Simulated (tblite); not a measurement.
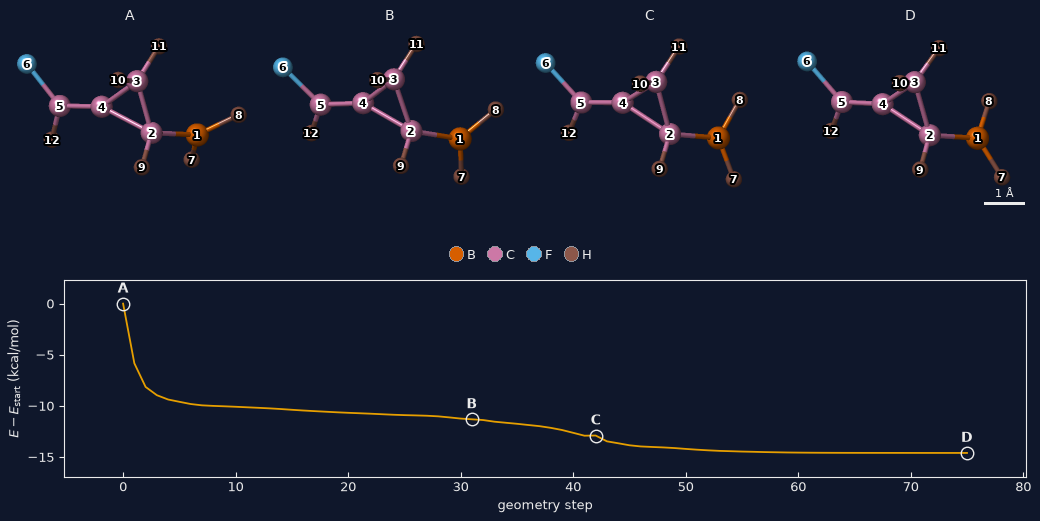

Frames of a relaxation of C$_{4}$H$_{6}$BF, marked on the history of the run. A ball-and-stick model, seen from a free direction.

Theory: GFN2-xTB geometry optimisation, gas phase in tblite. 

What happens along the run?

The atom that moves furthest after the best rigid fit is H7 (1.26 Å). By element the largest moves are H 1.26 Å, C 0.17 Å, F 0.09 Å, B 0.08 Å. Near-neighbour distances that change, for instance: C2–C3 1.438 → 1.541 Å, C3–C4 1.518 → 1.448 Å, B1–C2 1.593 → 1.541 Å, C2–C4 1.534 → 1.485 Å. Bond angles that change, for instance: F6–C5–H12 120.3° → 111.9°, B1–C2–C4 111.0° → 119.1°, C2–C4–C3 56.2° → 63.4°. Groups turn about B1–C2 by about 80°. After 75 geometry steps the energy has fallen by 14.6 kcal/mol. Cost: 0.23 s on 1 thread of Arm Neoverse V2 (shared host). From step 0 to 31: H7 moves most (0.59 Å), energy −11.3 kcal/mol. From step 31 to 42: H8 moves most (0.57 Å), energy −1.59 kcal/mol. From step 42 to 75: H8 moves most (0.39 Å), energy −1.70 kcal/mol.

```
step  E − E(0), kcal/mol
   0                0.00
   1               -5.83
   2               -8.14
   3               -8.95
   4               -9.37
   5               -9.59
   6               -9.81
   7               -9.94
   8               -9.99
   9              -10.03
  10              -10.08
  13              -10.24
  17              -10.51
  20              -10.67
  24              -10.86
  27              -10.96
  31              -11.30
  34              -11.64
  37              -11.98
  41              -12.91
  44              -13.65
  48              -14.05
  51              -14.28
  54              -14.42
  58              -14.53
  61              -14.57
  65              -14.59
  68              -14.59
  72              -14.59
  75              -14.59
```
